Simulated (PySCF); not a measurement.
# C4H10Al2Cl2O (SMILES CC(=O)C[CH2][AlH-]1[Cl+][AlH2-][Cl+]1): what the fields show

Input

```
{"job": {"kind": "nmr", "xc": "PBE0", "basis": "pcSseg-1"}, "charge": 0, "multiplicity": 1}
C     -3.251591    -0.832659    -0.639562
C     -2.588518     0.264851     0.154715
O     -3.111457     0.793075     1.103555
C     -1.191658     0.619186    -0.298707
C     -0.185441    -0.269525     0.474849
Al     1.524274     0.547082    -0.125204
Cl     2.789452     1.333470     1.507694
Al     4.367240    -0.087304     1.011713
Cl     3.148007    -0.861360    -0.628868
H     -2.559443    -1.652216    -0.815792
H     -4.136603    -1.193975    -0.122685
H     -3.548204    -0.429112    -1.606442
H     -1.073246     0.471217    -1.373701
H     -0.990449     1.670010    -0.070120
H     -0.379982    -1.321265     0.227761
H     -0.411568    -0.176655     1.547066
H      1.581452     1.631604    -1.219644
H      5.579019     0.664100     0.429897
H      4.428913    -1.161271     2.115785
```

Launched as:

```sh
OMP_NUM_THREADS=1 python probes_run.py task.json out
```

Geometry: GFN2-xTB.

Level of theory: PBE0/pcSseg-1, SCF density, gas phase, non-relativistic (PySCF 2.14.0).

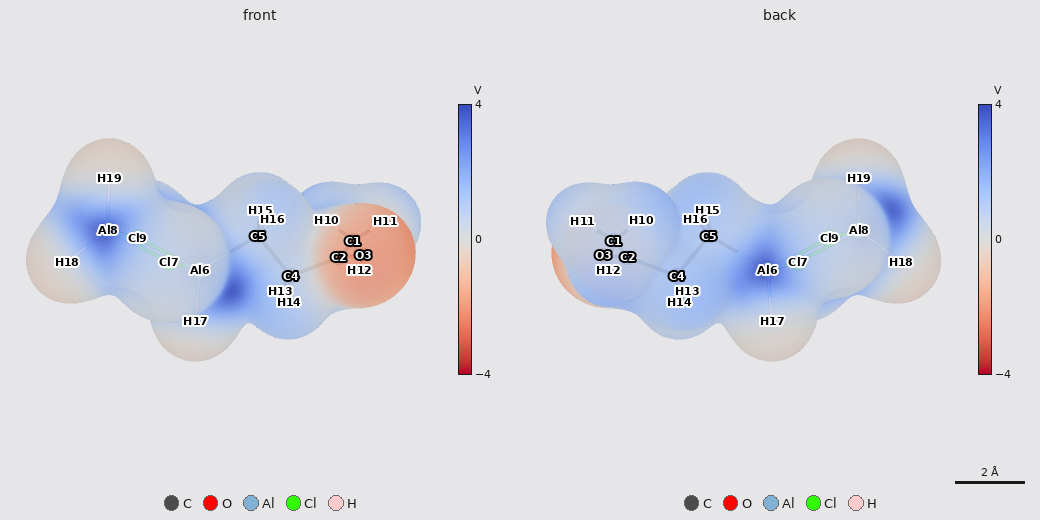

Figure 1. The electrostatic potential painted on the density surface at 0.004 e/bohr³, seen from the front and from behind; red is negative and blue positive.

Q: Where is the surface potential most negative and most positive?

A: The most negative region (about −1.9 V) lies over O3, the most positive (about +3.5 V) over Al6 and Al8. O3 is a likely acceptor of a hydrogen bond.

Q: How polar is the molecule by this calculation?

A: Its dipole moment is 2.61 D.

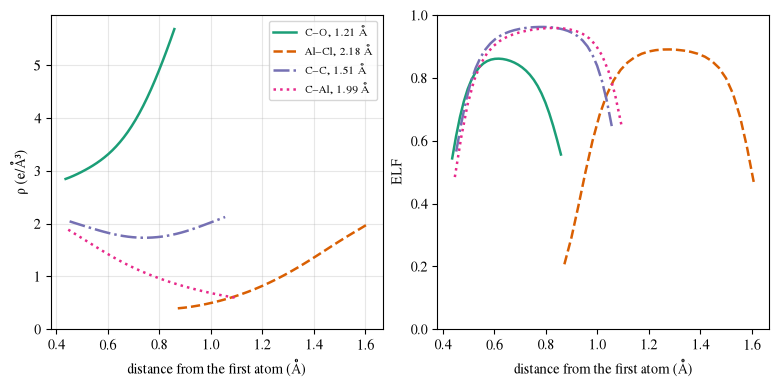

Figure 2. Electron density and electron localisation function along straight lines between neighbouring atoms. The curves leave out the atomic cores.

Q: Compare the contacts.

A: C–O (1.21 Å): ρ is about 3.3 e/Å³ halfway; the ELF peaks at about 0.85 between the atoms; a multiple bond.
Al–Cl (2.18 Å): ρ at the midpoint is about 0.62 e/Å³; the ELF peaks at about 0.90 in the valence shell of Cl, 0.9 Å from its nucleus, and is about 0.85 at the midpoint.
C–C (1.51 Å): the density is about 1.7 e/Å³ at the midpoint; the ELF peaks at about 0.95 between the atoms; a covalent bond.
C–Al (1.99 Å): ρ is about 0.69 e/Å³ halfway; the ELF peaks at about 0.95 between the atoms; a polar covalent bond.

Run time: the PBE0/pcSseg-1 NMR shielding run behind this (19 atoms in its input) took 1.9 min on one thread of Arm Neoverse N1, with a peak memory of 1.1 GiB. The host was shared with other jobs.
